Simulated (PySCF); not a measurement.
Cl$_{3}$Ga$_{3}$S$_{3}$

```xyz
9

Ga   -1.5788   -0.3453    1.1864
Cl   -3.3489   -0.7014    2.3241
S    -0.4577   -2.1724    0.7326
Ga    1.1041   -1.5618   -0.6802
Cl    2.0801   -3.2160   -1.6109
S     1.9127    0.3803   -1.2950
Ga    0.5590    1.8882   -0.4575
Cl    1.1402    3.8802   -0.9596
S    -1.2779    1.7788    0.7345
```

Geometry: PBE0-D3(BJ)/def2-SVP.

Level of theory: CAM-B3LYP/def2-SVPD, SCF density, gas phase (PySCF).

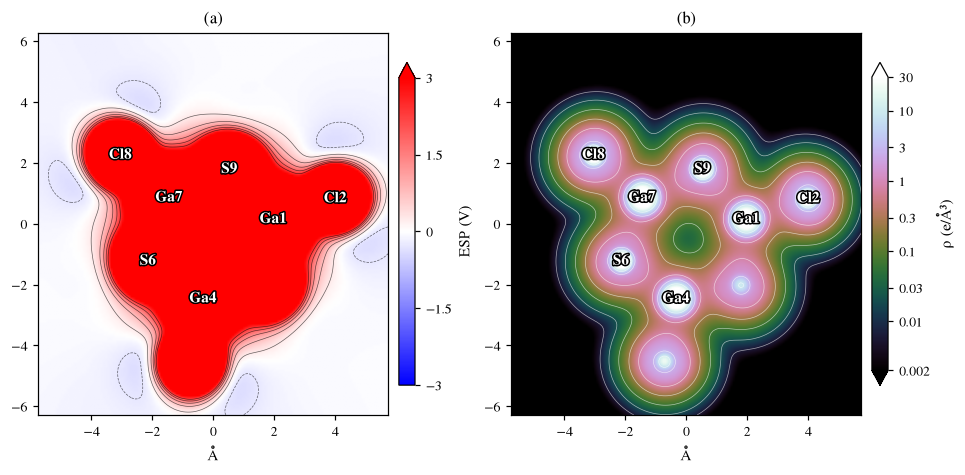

Figure 1. (a) molecular electrostatic potential; (b) total electron density on the plane of atoms S6, Ga7 and S9.

### Describe what can be read from this map.

The plane passes through Ga, Cl and S nuclei. Ga–Cl (2.13 Å): the density is about 0.71 e/Å³ at the midpoint. Ga–S (2.19 Å): ρ at the midpoint is about 0.69 e/Å³. In this plane, outside the dense part of the molecule, the potential is most negative (−0.4 V) near Cl2 and Cl8.

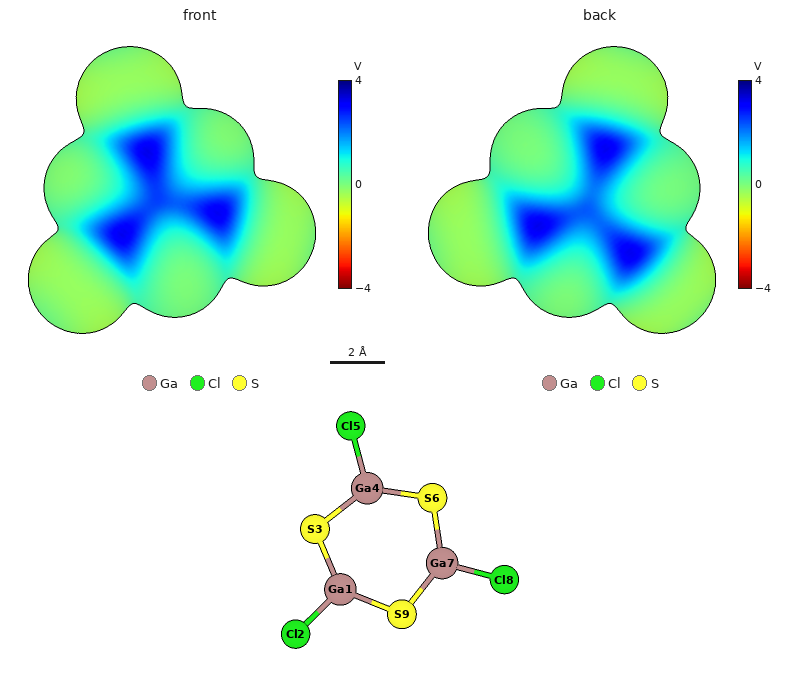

Figure 2. The electrostatic potential painted on the density surface at 0.002 e/bohr³, seen from the front and from behind; red is negative and blue positive. The bare structure is drawn below in the same view.

### Describe the electrostatic potential map.

The most negative region (about −0.4 V) lies over Cl2, Cl5 and Cl8, the most positive (about +3.2 V) over Ga1, Ga4 and Ga7.

Time and hardware: the TDDFT CAM-B3LYP/def2-SVPD run behind this (9 atoms in its input) needed 8.7 min on 2 threads of Intel Xeon Platinum 8488C, with a peak memory of 2.3 GiB. The host was shared with other jobs.
